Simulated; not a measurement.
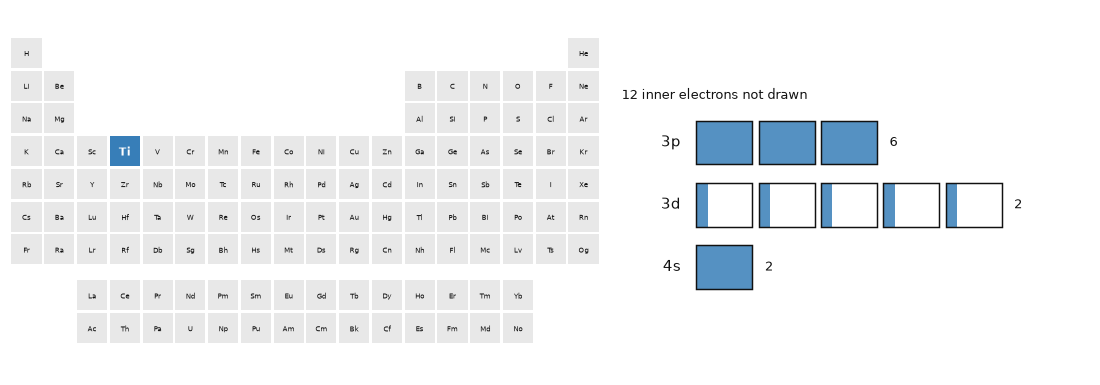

Left, the place of titanium in the periodic table; right, the outer shells as the input fills them: a box for each of the 2l + 1 orbitals, shaded by the share of the shell that is filled, with the electron count at the right.

# Ti: atomic calculation

A free Ti atom in the configuration [Ar] 3d2 4s2 (open shells shared over both j by 2j + 1). The speed of light is set to 411.108 atomic units. Computed at this level: Dirac Kohn-Sham, PBE, spin-unpolarised, spherical densities, point nucleus (the in-house radial solver).

**Input**
```
Z 22
configuration [Ar] 3d2 4s2
relativity Dirac
functional pbe,pbe
spin unpolarised
j_filling average
nucleus point
c 411.108
```

Energies in input and log are in hartree, lengths in bohr.

**Log**
```
1s1/2   1   2.0000        -177.86844151
2s1/2   1   2.0000         -19.53428175
2p1/2   1   2.0000         -16.31428849
2p3/2   1   4.0000         -16.29100858
3s1/2   1   2.0000          -2.27458764
3p1/2   1   2.0000          -1.42735365
3p3/2   1   4.0000          -1.42470390
3d3/2   1   0.8000          -0.16175098
3d5/2   1   1.2000          -0.16155948
4s1/2   1   2.0000          -0.16272745
Etot -849.5749026563909
Ekin 849.7874056596077
Encl -2013.2074751962014
Eh 355.5408197391439
Exc -41.69565285894116
err 5.464388206167019e-10
it 14
```

**Orbitals**

| orbital | occupation | energy (eV) | ⟨r⟩ (bohr) | outer maximum (bohr) |
| --- | --- | --- | --- | --- |
| 1s | 2 | −4840.0 | 0.07011 | 0.0461 |
| 2s | 2 | −531.555 | 0.3273 | 0.271 |
| 2p1/2 | 2 | −443.934 | 0.2906 | 0.220 |
| 2p3/2 | 4 | −443.301 | 0.2909 | 0.220 |
| 3s | 2 | −61.895 | 1.013 | 0.875 |
| 3p1/2 | 2 | −38.840 | 1.087 | 0.903 |
| 3p3/2 | 4 | −38.768 | 1.088 | 0.904 |
| 4s | 2 | −4.428 | 3.536 | 2.94 |
| 3d3/2 | 0.8 | −4.401 | 1.603 | 0.977 |
| 3d5/2 | 1.2 | −4.396 | 1.603 | 0.978 |

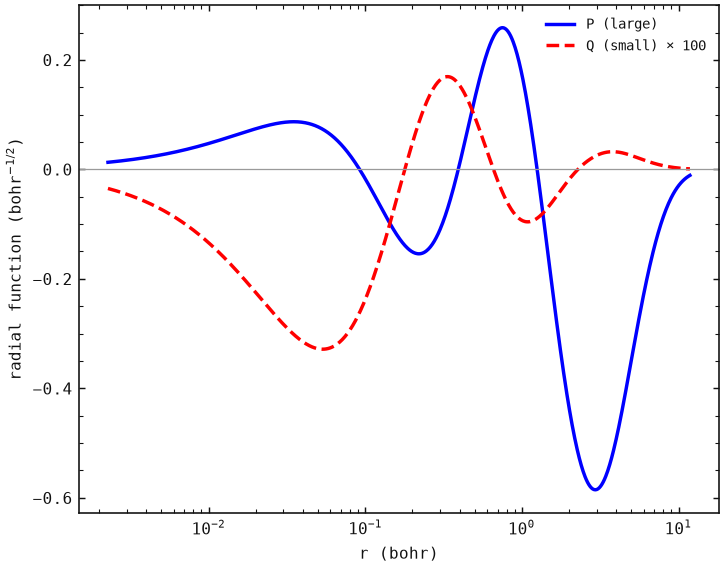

The large and small radial components of the 4s1/2 spinor. The spinor has κ = −1: the large component has l = 0 and 3 radial nodes (r = 0.0920, 0.393 and 1.25 bohr), the small one has l = 1. The small component carries 0.00024 % of the norm; ⟨r⟩ = 3.54 bohr and the eigenvalue is −4.43 eV.

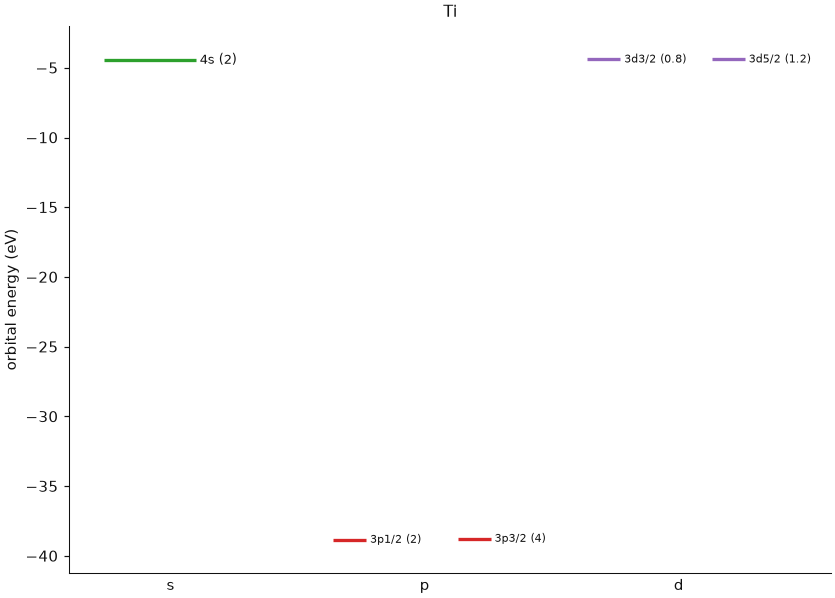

The outer levels are drawn (occupations in brackets, the lower j at the left of each column). The highest occupied level is 3d5/2 at −4.40 eV. The highest 3 occupied levels, from the top down, are 3d5/2 (−4.40 eV), 3d3/2 (−4.40 eV), 4s (−4.43 eV). Spin-orbit splittings: 3d 0.00521 eV, 3p 0.0721 eV.

**Results in brief**

- outcome: converged
- total energy: −849.574903 hartree
- kinetic energy: 849.787406 hartree
- electron–nucleus energy: −2013.2075 hartree
- Hartree energy: 355.540820 hartree
- exchange–correlation energy: −41.695653 hartree
- radius at density 0.001 e/bohr³: 4.85 bohr
- SCF iterations: 14
- hardware: 1 CPU thread, shared host

**Notes**

The speed of light is 3 times its true value, so the relativistic shifts and splittings are not those of the real element.

Timing: the run behind this took 0.11 s (wall time) on one thread (processor not recorded).
